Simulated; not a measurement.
TiClO

```cif
data_structure
_symmetry_space_group_name_H-M 'P 1'
_symmetry_Int_Tables_number 1
_cell_length_a 7.5800
_cell_length_b 3.3800
_cell_length_c 8.0300
_cell_angle_alpha 90.000
_cell_angle_beta 90.000
_cell_angle_gamma 90.000
_cell_volume 205.73
loop_
_atom_site_label
_atom_site_type_symbol
_atom_site_fract_x
_atom_site_fract_y
_atom_site_fract_z
_atom_site_occupancy
Ti1 Ti 0.87500 0.75000 0.12030 1
Ti2 Ti 0.37500 0.75000 0.12030 1
Ti3 Ti 0.62500 0.25000 0.87970 1
Ti4 Ti 0.12500 0.25000 0.87970 1
Cl1 Cl 0.87500 0.25000 0.33340 1
Cl2 Cl 0.37500 0.25000 0.33340 1
Cl3 Cl 0.62500 0.75000 0.66660 1
Cl4 Cl 0.12500 0.75000 0.66660 1
O1 O 0.87500 0.25000 0.94330 1
O2 O 0.37500 0.25000 0.94330 1
O3 O 0.62500 0.75000 0.05670 1
O4 O 0.12500 0.75000 0.05670 1
```

Space group Pmmn; the SCF solution may not be the lowest one; Hubbard U of 4 eV on Ti d only; the program warned that another magnetic order may lie lower; spin-polarised.

These are results of DFT PBEsol+U, scalar-relativistic, plane waves, PAW, not measurements.

The density is the valence pseudo-density of a PAW calculation; it isn't the true density close to the nuclei.

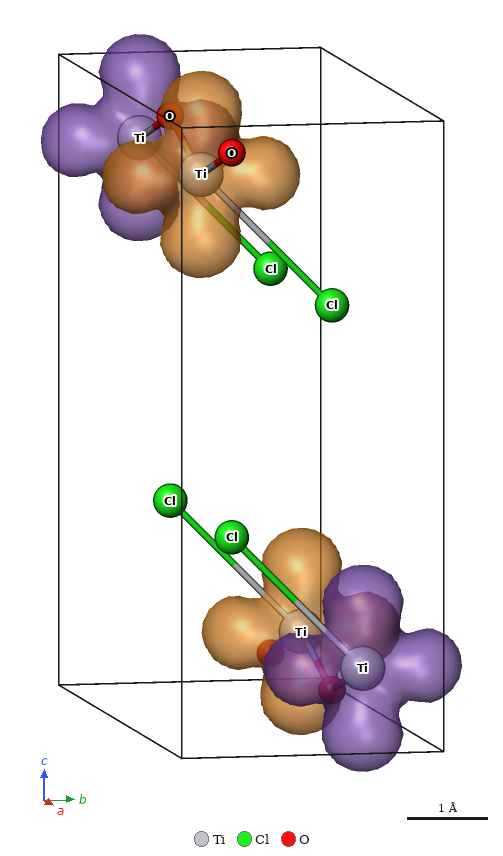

Figure 1. Isosurfaces of the spin density (up minus down) at +0.06 (orange) and −0.06 e/Å³ (purple), seen slightly off an axis. Sticks mark near contacts.

Which atoms carry the moments, and with what signs?

Answer. The spin density sits on Ti: +0.7 μB (×2) and −0.7 μB (×2) in one cell of 12 atoms: antiferromagnetic in this solution, which needn't be the ground state, with some nearest magnetic neighbours parallel and some opposed. The cell of the calculation (12 atoms) carries 0.0 μB of net spin moment.

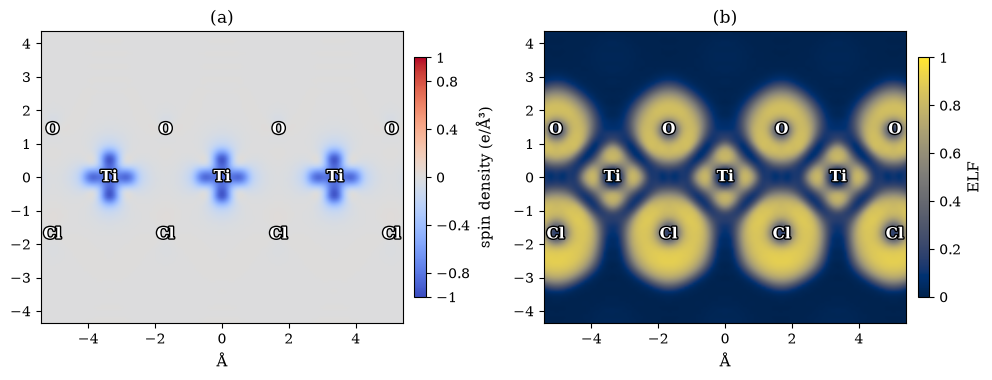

Figure 2. (a) spin density; (b) electron localisation function on the (100) plane of the cell of the magnetic structure.

What does the map show?

Answer.
- The section cuts through Ti, Cl and O sites.
- Ti–Cl (2.41 Å): the ELF peaks at about 0.85 in the valence shell of Cl, 0.8 Å from its nucleus, and is about 0.40 at the midpoint.
- Ti–O (2.21 Å): the ELF peaks at about 0.85 in the valence shell of O, 0.7 Å from its nucleus, and is about 0.15 at the midpoint: no localised pair shows between them.
- The features right at Ti lie inside the PAW spheres, where the map follows smoothed inner orbitals and isn't to be read closely.

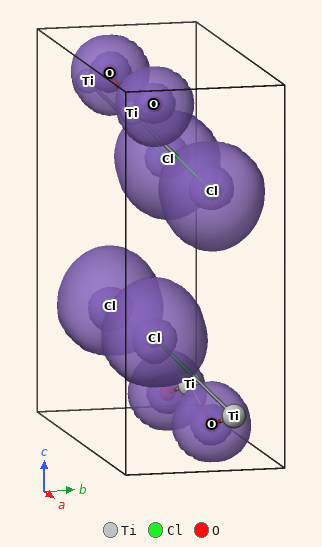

Figure 3. Isosurface of the ELF at 0.75 (purple), seen slightly off an axis. Core shells and regions of very low density are left out. Sticks mark near contacts.

Identify the bonds, lone pairs and shells in this picture.

Answer. At this value the surface marks out four regions wrapped around Cl (the valence shell of each) and four regions wrapped around O (the valence shell of each), counted in one cell of 12 atoms. Any copies at cell faces, edges or corners count once. Along the contacts the grid gives the following. Ti–O (1.96 Å): the ELF peaks at about 0.85 in the valence shell of O, 0.6 Å from its nucleus, and is about 0.20 at the midpoint; no localised pair shows between them.

Timing: the PBEsol+U single point behind this (12 atoms in its input) needed 1.9 min on 4 threads of Intel Xeon Platinum 8488C (Sapphire Rapids), with a peak memory of 3.4 GiB. Command: `dft run input.yaml --threads 4 --pin off --max-ram 8192MiB --backend cpu --events-out ev --progress --plain --runs-dir out`. The host was shared, and the program was a development build.
